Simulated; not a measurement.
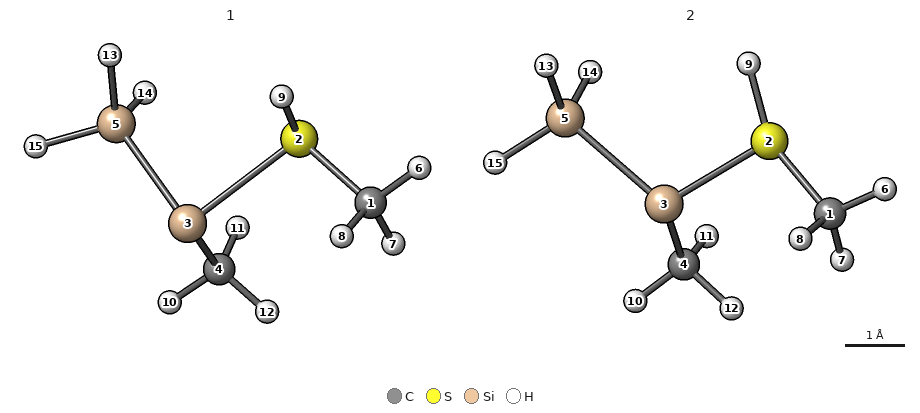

Two geometries of C$_{2}$H$_{10}$SSi$_{2}$, drawn at one scale. One is the start of a relaxation, the other its converged end. Style: ball-and-stick. Shown at a tilt.

These are results of RKS revPBE-D4/STO-3G, not measurements. (no spin polarisation; force threshold 0.02 eV/Å; at most 50 steps)

Question: Which of the two is the end point?

Answer: Structure 1 is the relaxed one. The run was meant to prepare an end point of a later path (hydrogen shift) calculation, from a guessed geometry; whether the relaxed structure still is that end point isn't judged here. The atom that moves furthest after the best rigid fit is H9 (1.06 Å). Largest moves by element: H 1.06 Å, Si 0.54 Å, S 0.31 Å, C 0.20 Å. Some distances before and after: S2–Si3 2.170 → 2.411 Å, Si3–C4 1.810 → 1.948 Å, C1–S2 1.759 → 1.853 Å, C1–H7 1.062 → 1.107 Å. Bond angles that change, for instance: C1–S2–H9 147.1° → 94.6°, S2–Si3–Si5 110.7° → 87.9°, S2–Si3–C4 108.4° → 89.9°. After 16 geometry steps the energy has fallen by 90.8 kcal/mol. Largest force component: 5 eV/Å at the start, 0.012 eV/Å at the end.

Limits of the set-up: STO-3G is a minimal basis, so the numbers are rough.

The revPBE-D4/STO-3G relaxation behind this (15 atoms in its input) took 40 s (wall time) on one thread of Intel Xeon 6975P-C (Granite Rapids), with a peak memory of 0.14 GiB. Command: `dft run input.yaml --threads 1 --pin off --max-ram 2048MiB --backend cpu --events-out ev --progress --plain --runs-dir out`. The host was shared, and the program was a development build.
